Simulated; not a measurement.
# 1T-BiSCl monolayer in a perpendicular field, part 2 of 2

What dipole does a perpendicular field induce in the 1T-BiSCl monolayer, and does the gap follow? A positive field points along +c.

Plane-wave DFT, PBE-D3(BJ), built-in PAW.

So far. Step 2 (Relaxation): The lattice constant a goes from 4.080 to 4.015 Å.

### Step 3. Single point, field 0

A sawtooth potential applies the field, turning back in the middle of the vacuum. With the dipole correction the typed value is the field outside the slab. The induced dipole is small, so the SCF threshold is tight.

The cell differs from the one that the last finished run ended in (c 36.609 → 21.218 Å).

The input, input.yaml:

```yaml
crystal:
  lattice:
    - [4.0153371237, 0.0, 0.0]
    - [-2.0076685618, 3.4773839539, 0.0]
    - [0.0, 0.0, 21.2183300338]
  atoms:
    - { symbol: Cl, position: [0.6666666667, 0.3333333333, 0.4241615615] }
    - { symbol: Bi, position: [0.0, 0.0, 0.5078203679] }
    - { symbol: S, position: [0.3333333333, 0.6666666667, 0.5758384385] }
kpoints:
  mp_grid: { grid: [12, 12, 1] }
  band_path:
    path: [[0, 0, 0], [0.5, 0, 0], [0.33333333, 0.33333333, 0], [0, 0, 0]]
    npoints: 16
hamiltonian:
  xc: pbe
  dispersion: d3bj
scf:
  occupations: { method: fermi_dirac, width: 0.02585 }
  convergence: { dr2_threshold: 1.0e-10 }
efield:
  axis: 3
  dipole_correction: true
  ramp_position: 0.97
  ramp_width: 0.06
  amplitude: 0
output:
  dos: { projected: true, e_range: [-6, 5] }
  write_potential: true
  write_density: true
  volumetric_format: npy
  elf: true
```

The run is started by

```console
> dft run input.yaml --threads 2 --pin off --max-ram 3072MiB --backend cpu --events-out ev --progress --plain --runs-dir out
```

Numbers of over 12 decimals in the logs are rounded to 6 here.

The log of the run:

```text
[...]
Crystal: 3 atoms, lattice volume = 296.269 Å³
Basis set: ecut = 420 eV, 5807 PW (Γ)
Bands: 18, of which v1, the nominal top of the filled ones, is band 14 counted from 1 (13 counted from 0)
Symmetry: 6 space group operations
[...]
k-points: 19 of 144 (time reversal used)
[...]
SCF iter   1: F=—  HF=-14380.662332 eV  |F-HF|=—  |Δ(HF+E_count)|=         —  Δρ=7.85e-4  dr2=1.38e-2  ethr=1.77e-3  p=0.048 e·Å  D=2.96e-2 V/Å  ΔV_dip=-0.63 eV  dr2_dipole=4.31e-3  V_vac-E_F(+/−)=5.52/6.14 eV  ⟨swp⟩=9.4  Hψ=2262  notcnv=0
efield: sawtooth ramp at fractional position 0.9700 (set: `efield.ramp_position`, or a place that a band, a saddle search or an elastic batch's reference lends), width 0.0600; the density the first Hamiltonian is built on has a dipole p = 0.048 e·Å; the dipole correction subtracts the counter field D = 2.96e-2 V/Å, which shifts the + side's vacuum level by -0.63 eV against the − side's; the planar-averaged density in the ramp window peaks in size at 6.0e-6 e/Å³
[...]
SCF iter   2: F=—  HF=-14380.667367 eV  |F-HF|=—  |Δ(HF+E_count)|=   5.03e-3  Δρ=1.43e-3  dr2=3.12e-2  ethr=4.93e-5  p=0.014 e·Å  D=8.61e-3 V/Å  ΔV_dip=-0.18 eV  dr2_dipole=5.23e-3  V_vac-E_F(+/−)=5.75/5.93 eV  ⟨swp⟩=3.8  Hψ=881  notcnv=0
[...]
SCF iter  10: F=-14380.664169 eV  HF=-14380.664169 eV  |F-HF|=0.00e0  |Δ(HF+E_count)|=  9.28e-11  Δρ=5.18e-8  dr2=1.01e-11  ethr=1.00e-12  p=0.022 e·Å  D=1.35e-2 V/Å  ΔV_dip=-0.29 eV  dr2_dipole=6.05e-15  V_vac-E_F(+/−)=5.73/6.02 eV  ⟨swp⟩=4.2  Hψ=1012  notcnv=0
SCF 1 converged in 10 iterations: F = -14380.664169 eV  dr2 = 1.01e-11
[...]
NSCF: frozen V_eff on 49 k-points
efield: sawtooth ramp at fractional position 0.9700 (kept from the solve that this one continues, or follows in the run), width 0.0600; the density the first Hamiltonian is built on has a dipole p = 0.022 e·Å; the dipole correction subtracts the counter field D = 1.35e-2 V/Å, which shifts the + side's vacuum level by -0.29 eV against the − side's; the planar-averaged density in the ramp window peaks in size at 1.9e-6 e/Å³
WARN: The output density's exchange-correlation potential varies sharply where the density is thin. Do not read a vacuum level from v_tot or v_xc, or from such a field of the output density. On a cell that repeats whose density bears no net charge and no dipole along the vacuum's axis use v_es (v_loc + v_h of the components); under efield.dipole_correction with no amplitude use v_es + v_field, which holds any externa [...]
SCF converged after 10 iterations
Free energy (F): -14380.664169 eV
[...]
Internal energy: -14380.664169 eV  (E = F + TS)
E sigma→0 (E₀):  -14380.664169 eV
Fermi energy:    -2.501716 eV
Dipole field:    D = 0.013532 V/Å  (p = 0.022156 e·Å, saw-weighted, corrected)
Work function:   Φ+ = 5.7307 eV   Φ− = 6.0178 eV
Levels:          The Fermi level and band energies are counted from a zero that moves with the ramp; work functions are not
[...]
--- Band table (eV; the first three rows and the last of 19) ---
  k-point 0: bands = [... 10 lower, -5.2321, -4.3912, -4.3912, -3.7786, -1.5942, -0.0954, -0.0954, 2.7674]
  k-point 1: bands = [... 10 lower, -5.2486, -4.6538, -4.4230, -3.5976, -1.3177, -0.1625, 0.0105, 2.8717]
  k-point 2: bands = [... 10 lower, -5.4993, -4.8193, -4.4988, -3.4906, -0.9063, -0.0194, 0.2665, 3.0871]
  k-point 18: bands = [... 10 lower, -6.6701, -5.0564, -4.6865, -3.7734, 0.3425, 0.7849, 1.2341, 4.5520]
```

Elapsed: 5.8 s, on 2 threads of Intel Xeon 6975P-C (Granite Rapids), shared host; peak memory 0.55 GiB.

In the SCF lines HF is the Harris–Foulkes energy and dr2 the Hartree energy of the density residual, in eV; the loop may stop once dr2 is under the threshold and the program's other checks hold. Hψ counts applications of the Hamiltonian.

This step gave:

| Property | Result |
| --- | --- |
| dipole along the normal | 0.02216 e·Å |
| gap along the path | 1.869 eV |
| smallest direct gap along the path | 2.184 eV |
| step between the vacuum levels | -0.2871 eV |
| ionisation energy, upper face | 6.692 eV |
| electron affinity, upper face | 4.823 eV |
| ionisation energy, lower face | 6.979 eV |
| gap, the smaller of path and mesh | 1.869 eV |

Running mean over a fixed 2.5 Å (it still follows the layers) of the planar mean; the ramp of the sawtooth is left out. Electron's electrostatic potential energy less the Fermi level against z:

```tsv
z (Å)	electron's electrostatic potential energy less the Fermi level (eV)
3	6.02
4	6.02
5	6.02
6	6.01
7	5.70
8	2.72
9	-0.739
10	-6.47
11	-7.57
12	-4.62
13	1.21
14	4.90
15	5.69
16	5.73
17	5.73
18	5.73
```

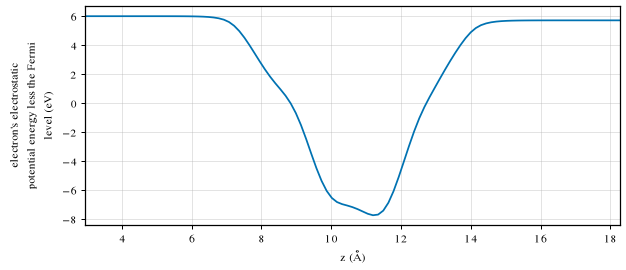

Electron's electrostatic potential energy less the Fermi level, plotted against z.

The density of states has structure finer than the step of the table below, so its rows give means over 0.5 eV, whole bins alone (the curve runs from -6 to 2.9 eV). Peaks (eV: height): -3.60: 8.36, -2.31: 16.0, -2.17: 35.2, -1.26: 4.34.

Table of density of states by energy, zero at the Fermi level of the run, which the smearing sets inside the gap; means over each step:

```tsv
energy (eV)	density of states (states/eV a cell)
-5.5	0
-5.0	1.28
-4.5	2.04
-4.0	2.69
-3.5	3.76
-3.0	1.95
-2.5	3.83
-2.0	4.31
-1.5	1.92
-1.0	1.75
-0.5	0
0.0	0
0.5	0
1.0	0.114
1.5	0.466
2.0	1.90
2.5	2.44
```

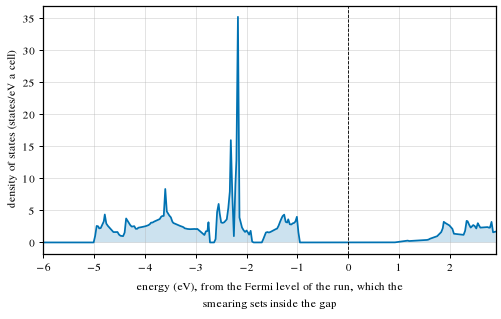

Density of states, plotted against energy.

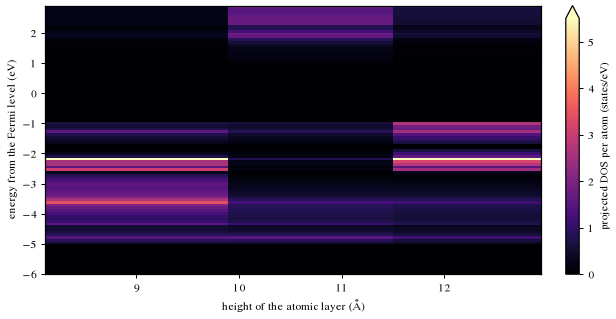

Projected DOS per atom over height of the atomic layer and energy from the Fermi level. Layers: Cl Bi S from below.

Electronic bands along the path, in eV, zero at the Fermi level of the run, which the smearing sets inside the gap:

```tsv
point	band 11	band 12	band 13	band 14	band 15	band 16	band 17	band 18
Γ	-2.73	-1.89	-1.89	-1.28	0.91	2.41	2.41	5.27
M	-3.62	-2.27	-2.23	-1.70	1.88	3.38	3.60	5.50
K	-4.17	-2.55	-2.18	-1.27	2.84	3.29	3.74	7.05
Γ	-2.73	-1.89	-1.89	-1.28	0.91	2.41	2.41	5.27
```

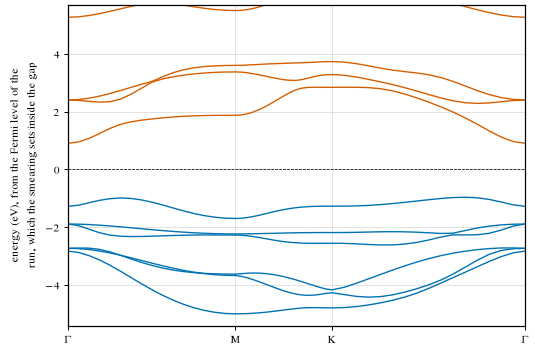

Electronic bands along the path; lines of filled and empty bands in two colours.

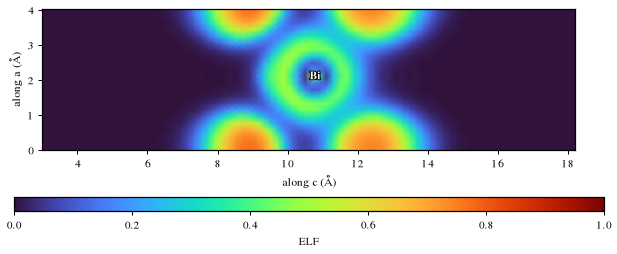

ELF in the ca plane at fractional y = 0.000, with atoms of Bi within 0.2 Å of it. It is the smooth field of the valence electrons, not physical close to the nuclei. The map starts off the cell's origin, so that atoms lie inside it. The far vacuum is left out of the map.

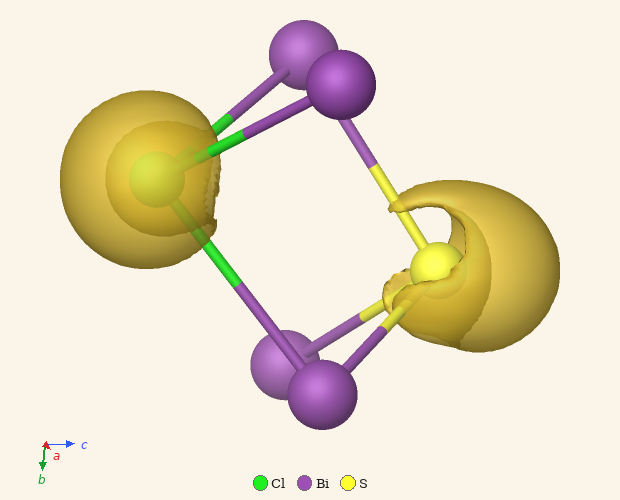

Surface of ELF = 0.85.

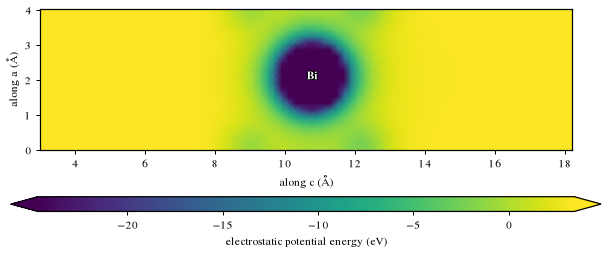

Electrostatic potential energy in the ca plane at fractional y = 0.000, with atoms of Bi within 0.2 Å of it. With pseudopotentials it is smooth inside the atoms' cores, unlike the true potential. The map starts off the cell's origin, so that atoms lie inside it. The far vacuum is left out of the map.

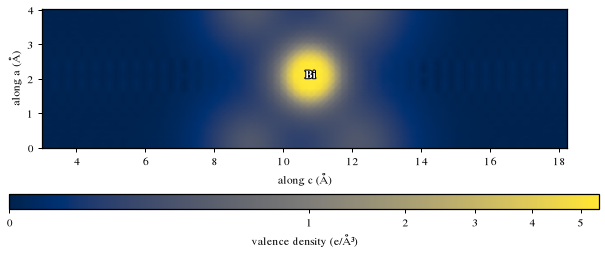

Valence density in the ca plane at fractional y = 0.000, with atoms of Bi within 0.2 Å of it. It is the smooth field of the valence electrons, not physical close to the nuclei. The map starts off the cell's origin, so that atoms lie inside it. The colour scale is stretched toward low values. The far vacuum is left out of the map.

The gap is 1.87 eV, with the valence edge 6.69 eV and the conduction edge 4.82 eV under the upper vacuum level. Spin-orbit coupling, left out in this run, matters for the bands of elements this heavy.

### Step 4. Single point, field 0.1 V/Å

input.yaml: that of step 3 with these lines changed.

```diff
@@ -25,5 +25,4 @@
   ramp_width: 0.06
-  amplitude: 0
+  amplitude: 0.1
 output:
-  dos: { projected: true, e_range: [-6, 5] }
   write_potential: true
@@ -31,2 +30 @@
   volumetric_format: npy
-  elf: true
```

The log of the run:

```text
[...]
Crystal: 3 atoms, lattice volume = 296.269 Å³
Basis set: ecut = 420 eV, 5807 PW (Γ)
Bands: 18, of which v1, the nominal top of the filled ones, is band 14 counted from 1 (13 counted from 0)
Symmetry: 6 space group operations
[...]
k-points: 19 of 144 (time reversal used)
[...]
--- Band table (eV; the first three rows and the last of 19) ---
  k-point 0: bands = [... 10 lower, -5.2381, -4.3748, -4.3748, -3.7524, -1.5867, -0.0834, -0.0834, 2.7771]
  k-point 1: bands = [... 10 lower, -5.2543, -4.6373, -4.4080, -3.5760, -1.3091, -0.1505, 0.0225, 2.8872]
  k-point 2: bands = [... 10 lower, -5.5011, -4.8078, -4.4867, -3.4734, -0.8960, -0.0072, 0.2785, 3.1302]
  k-point 18: bands = [... 10 lower, -6.6680, -5.0572, -4.6729, -3.7652, 0.3559, 0.7976, 1.2455, 4.5893]
[key lines of the parts left out:]
SCF converged after 12 iterations
Free energy (F): -14380.668189 eV
Fermi energy:    -2.489510 eV
Dipole field:    D = 0.035570 V/Å  (p = 0.058237 e·Å, saw-weighted, corrected)
```

Elapsed: 5.8 s, on 2 threads; peak memory 0.53 GiB.

The dipole is 0.0582 e·Å, 0.0361 e·Å from its value without field, and the gap 1.860 eV.

### Step 5. Single point, field -0.1 V/Å

input.yaml: that of step 4 with these lines changed.

```diff
@@ -25,3 +25,3 @@
   ramp_width: 0.06
-  amplitude: 0.1
+  amplitude: -0.1
 output:
```

The log of the run:

```text
[...]
Crystal: 3 atoms, lattice volume = 296.269 Å³
Basis set: ecut = 420 eV, 5807 PW (Γ)
Bands: 18, of which v1, the nominal top of the filled ones, is band 14 counted from 1 (13 counted from 0)
Symmetry: 6 space group operations
[...]
k-points: 19 of 144 (time reversal used)
[...]
--- Band table (eV; the first three rows and the last of 19) ---
  k-point 0: bands = [... 10 lower, -5.2270, -4.4082, -4.4082, -3.8055, -1.6025, -0.1082, -0.1082, 2.5088]
  k-point 1: bands = [... 10 lower, -5.2438, -4.6708, -4.4386, -3.6198, -1.3271, -0.1754, -0.0022, 2.6042]
  k-point 2: bands = [... 10 lower, -5.4985, -4.8314, -4.5114, -3.5085, -0.9175, -0.0325, 0.2537, 2.8381]
  k-point 18: bands = [... 10 lower, -6.6731, -5.0563, -4.7006, -3.7822, 0.3284, 0.7713, 1.2220, 4.5079]
[key lines of the parts left out:]
SCF converged after 12 iterations
Free energy (F): -14380.663759 eV
Fermi energy:    -2.514556 eV
Dipole field:    D = -0.008523 V/Å  (p = -0.013954 e·Å, saw-weighted, corrected)
```

Elapsed: 5.9 s, on 2 threads; peak memory 0.52 GiB.

The dipole is -0.0140 e·Å, -0.0361 e·Å from its value without field, and the gap 1.878 eV.

### Step 6. Response, atoms held

This step: plane-wave DFT, PBE-D3(BJ), built-in PAW; response to a field along the normal, atoms held.

The dipoles give the slope, and the difference of two potentials shows where the field is screened.

This step gave:

```yaml
equivalent_conductor_thickness_p_eps_0ae: 4.678 Å
distance_between_the_outer_atoms: 3.218 Å
```

Dipole of the cell against applied field:

```tsv
applied field (V/Å)	dipole of the cell (e·Å)
-0.1000	-0.0140
0.0000	0.0222
0.1000	0.0582
```

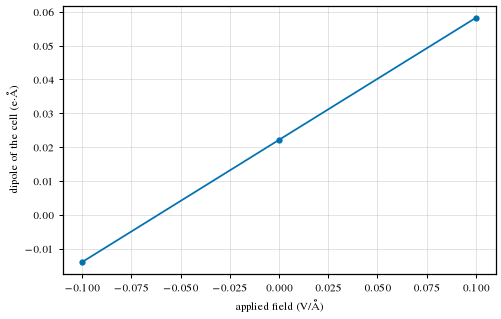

Dipole of the cell, plotted against applied field.

Local field over the applied field, running mean. From the potentials at -0.1 and 0.1 V/Å; running mean over 2.5 Å. The local field over applied field by z:

```tsv
z (Å)	local field over applied field
5	0.999
6	0.987
7	0.887
8	0.603
9	0.289
10	0.118
11	0.0725
12	0.155
13	0.460
14	0.793
15	0.964
16	0.996
17	1.000
```

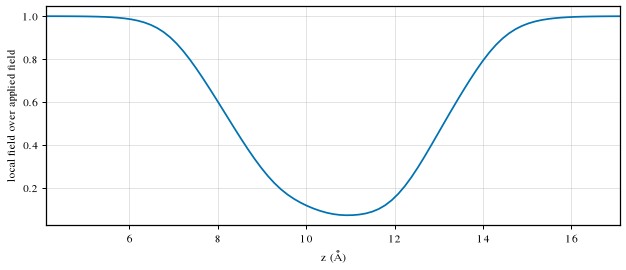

Local field over applied field, plotted against z.

Electrons, planar mean, per unit field. Induced electron density against z:

```tsv
z (Å)	induced electron density (e/Å³ per V/Å)
5	3.7e-6
6	5.3e-5
7	5.7e-4
8	0.00316
9	0.00106
10	-2.1e-5
11	8.5e-4
12	-0.00107
13	-0.00332
14	-0.00124
15	-1.6e-4
16	-1.6e-5
17	-1.4e-6
```

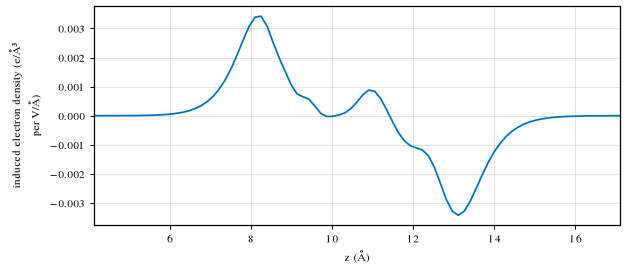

Induced electron density, plotted against z.

The smaller of the gaps on the path and on the k-mesh, counted as 0 under 0.03 eV. Gap against applied field:

```tsv
applied field (V/Å)	gap (eV)
-0.1000	1.88
0.0000	1.87
0.1000	1.86
```

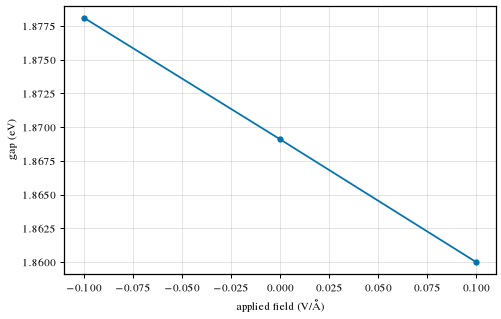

Gap, plotted against applied field.

By hand: between -0.1 and 0.1 V/Å the dipole changes by 0.07219 e·Å, a slope of 0.3610 e·Å²/V. A perfect conductor of thickness t has p = ε₀AEt, so t = 180.95 × 0.3610 / 13.963 = 4.68 Å (e/ε₀ = 180.95 V·Å, A in Å²).

The induced dipole is that of a conductor 4.68 Å thick.

### Step 7. Outcome

```
gap without field                          : 1.87 eV
ionisation energy, upper face              : 6.69 eV
electron affinity, upper face              : 4.82 eV
step between the vacuum levels             : -0.287 eV
equivalent conductor thickness, atoms held : 4.68 Å
```

**Reading.** The induced dipole equals that of a perfect conductor 4.68 Å thick, while the outer atoms lie 3.22 Å apart; an out-of-plane ε follows only once a thickness t is chosen, by 1 − 1/ε = 4.68 Å / t. The two faces differ: the vacuum level above lies 0.29 eV lower than the one below. The gap stays within 0.01 eV of 1.87 eV over the fields run, up to 0.1 V/Å in size. Semilocal functionals give gaps that are too small, and excitons are not included. Spin-orbit coupling is left out, which matters for the bands of elements this heavy.

[Logs are printed without paths, hosts, clocks, repeated set-up lines and the standing remarks that a program may print on its own settings, such as how far it seeks lower states.]

[Hosts, paths, dates, database ids (printed as entryN), source tags and the programs' standing remarks are cut or masked in the printed files.]

[Maps of the electrostatic potential energy from the program leave out the sawtooth potential of an applied field or a dipole correction, so their vacuum need not be flat; planar profiles and work functions include it.]
